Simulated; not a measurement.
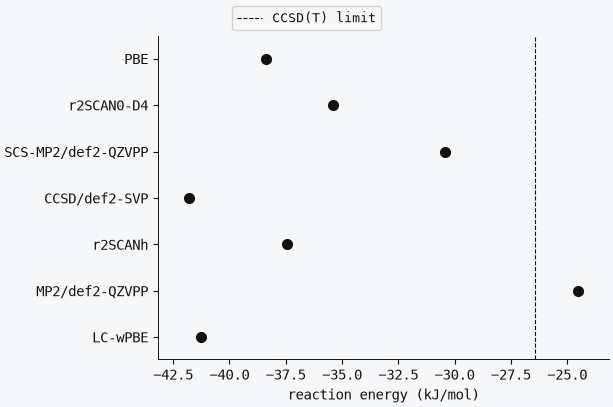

Electronic reaction energy of CH₅GaOS (C[O][GaH][SH]) + HF (F) → GaH₂SF ([F][GaH][SH]) + CH₄O (CO) (SMILES in brackets) at several levels (functionals in def2-TZVPP unless a basis is named), isolated molecules at PBE0-D4 triple-zeta geometries, minima by their frequencies, no zero-point or thermal terms. The line is frozen-core CCSD(T) at the basis limit (MP2 extrapolated from triple and quadruple zeta, plus CCSD(T) less MP2 in a smaller set). No dispersion term is added to PBE, r2SCANh and LC-wPBE. The distance of SCS-MP2/def2-QZVPP, CCSD/def2-SVP and MP2/def2-QZVPP to the limit includes basis error.

> Which level comes closest to the line (CCSD(T) limit), and which misses most?

Closest MP2/def2-QZVPP (−24.5 kJ/mol), against −26.5 kJ/mol; farthest CCSD/def2-SVP (−41.8 kJ/mol).

> Give the values.

| level | kJ/mol | less CCSD(T) limit |
| --- | --- | --- |
| PBE | −38.4 | −11.9 |
| r2SCAN0-D4 | −35.4 | −8.9 |
| SCS-MP2/def2-QZVPP | −30.4 | −4.0 |
| CCSD/def2-SVP | −41.8 | −15.3 |
| r2SCANh | −37.4 | −11.0 |
| MP2/def2-QZVPP | −24.5 | 1.9 |
| LC-wPBE | −41.3 | −14.8 |
| CCSD(T) limit | −26.5 | 0.0 |

Note: no scalar relativity up to krypton; outer-core shells are correlated without core-valence functions, which makes the correlated values less sure; one conformer of each flexible molecule.
